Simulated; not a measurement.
# States layer by layer in NO/Fe(100)

The density of states of NO/Fe(100), projected onto the atoms of each layer (PBE, 5 × 5 k-points in the plane). Symbols along the top name the layers, the dashed line is the Fermi level. The brightest or darkest 1 % of values share one colour.

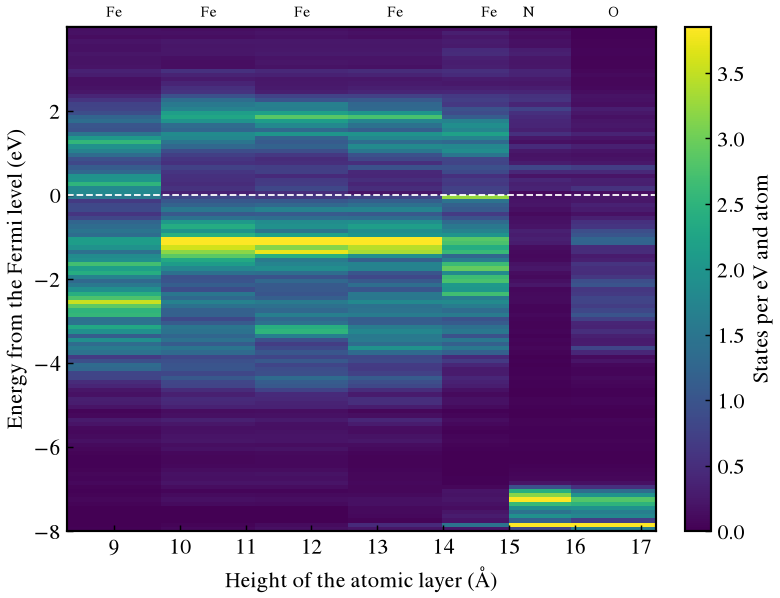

Within 1 eV of the Fermi level the Fe layer at 9.0 Å has the most states, 1.32 per eV and atom, and the N layer at 15.3 Å the fewest, 0.27. There is one NO to 16.5 Å² of surface. NO sits on the upper face alone, in hollows; whether it would rather sit elsewhere isn't told here. The lower face is bare.

Values given without a source come from calculations.

Cost of the run (relaxation of atoms and DOS, PBE, spin-polarised, Fe10NO, 24 atoms, k-mesh 5×5×1, cutoff 420 eV): 9 min of wall time on 4 threads of Intel Xeon 6975P-C (Granite Rapids), shared host.
